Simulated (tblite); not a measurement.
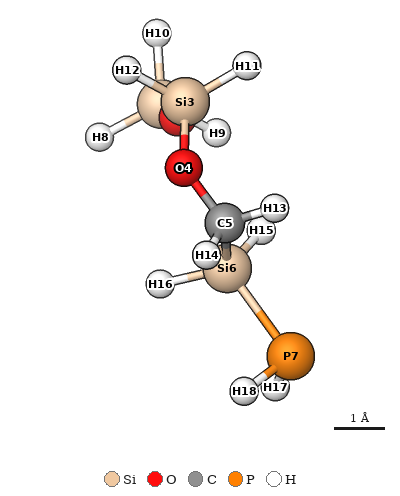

*The structure (ball-and-stick view, seen at an oblique angle; atoms are numbered from 1 in the order of the input).*

Bond lengths as drawn: C–H 1.10 Å, C–O 1.40 Å, C–Si 1.91 Å, H–P 1.38 Å, H–Si 1.45 to 1.47 Å, O–Si 1.61 to 1.62 Å and P–Si 2.25 Å.

## Frequency calculation, with input and output: CH$_{11}$O$_{2}$PSi$_{3}$

The run: frequency calculation of CH$_{11}$O$_{2}$PSi$_{3}$. Method and program: GFN2-xTB harmonic vibrations, gas phase (tblite 0.8.0).

It belongs to a series of runs on one base structure; here: constitutional isomer.

Input
```
{"job": {"kind": "ir", "xc": "GFN2-xTB", "basis": "xTB"}, "charge": 0, "multiplicity": 1}
Si     2.734261     1.419306    -0.134603
O      1.852541     0.068870    -0.257065
Si     1.537881    -1.518724    -0.362819
O      0.026439    -1.842539     0.076799
C     -1.208108    -1.429565    -0.443229
Si    -1.459187     0.466758    -0.389070
P     -3.548988     0.770606    -1.153824
H      2.566720     1.906291     1.233348
H      2.172184     2.334531    -1.126963
H      4.131235     1.097150    -0.424477
H      1.821833    -1.870117    -1.751891
H      2.253960    -2.247889     0.666336
H     -1.308468    -1.789481    -1.474985
H     -1.978708    -1.939763     0.146485
H     -0.584070     1.159545    -1.337427
H     -1.228617     0.960472     0.974747
H     -3.603527     2.100001    -0.785210
H     -4.186138     0.360863     0.002672
```

The first line tells a small driver script what to run in tblite; the rest is the geometry in Å.

Launch command:
```bash
OMP_NUM_THREADS=1 python <driver script> task.json out
```

What the program printed
```
mode    cm-1     km/mol
  1     -21.4      0.31
  2      25.8      1.50
  3      40.6      1.54
  4      48.2      1.86
  5      53.8      0.58
  6      80.8      5.86
  7     100.8      1.00
  8     104.8      8.89
  9     178.1      5.28
 10     202.7     13.79
 11     344.9     16.80
 12     408.3     38.07
 13     490.1     17.14
 14     534.1      7.20
 15     559.3      3.53
 16     567.9     99.76
 17     607.6     80.66
 18     615.9     41.41
 19     624.8    218.63
 20     638.8     91.19
 21     673.7     55.91
 22     689.5     69.01
 23     718.2    105.05
 24     756.5    106.26
 25     761.9     75.97
 26     765.3     89.72
 27     772.4    369.98
 28     779.0    322.10
 29     782.5    262.37
 30     807.7    536.26
 31     837.3     34.24
 32    1099.9    615.22
 33    1145.9     30.39
 34    1159.9    157.81
 35    1203.2     39.96
 36    1273.6     19.35
 37    1461.5      1.63
 38    2207.1    152.59
 39    2242.9    218.88
 40    2249.7    252.03
 41    2254.1    296.41
 42    2268.1    474.30
 43    2273.8     62.85
 44    2313.8    146.32
 45    2368.5    260.45
 46    2401.3    144.44
 47    2874.1     41.74
 48    2906.2     44.74
```

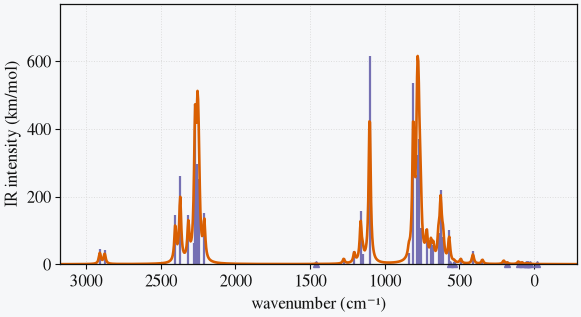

*Harmonic infrared spectrum, unscaled: sticks (degenerate modes added up, dark ones marked on the axis) with a Lorentzian envelope of 16 cm⁻¹ full width, scaled to the tallest stick; imaginary modes are drawn at negative wavenumbers.*

48 modes from 21i to 2906 cm⁻¹, 1 imaginary beyond 8i (21i cm⁻¹): not a clean minimum; so soft a mode can be a shallow saddle, an incomplete relaxation or noise of the force constants. The strongest line is at 1100 cm⁻¹ (615 km/mol).

Results in brief

| quantity | value |
| --- | --- |
| outcome | converged |
| total energy | −646.1807 eV |
| zero-point energy | 69.0120 kcal/mol |
| hardware | 1 CPU thread, shared host |
| wall time | 1.2 s |
| peak memory | 0.18 GiB |

Hardware: one thread of Intel Xeon at 2.7 GHz. The machine was shared with other jobs.
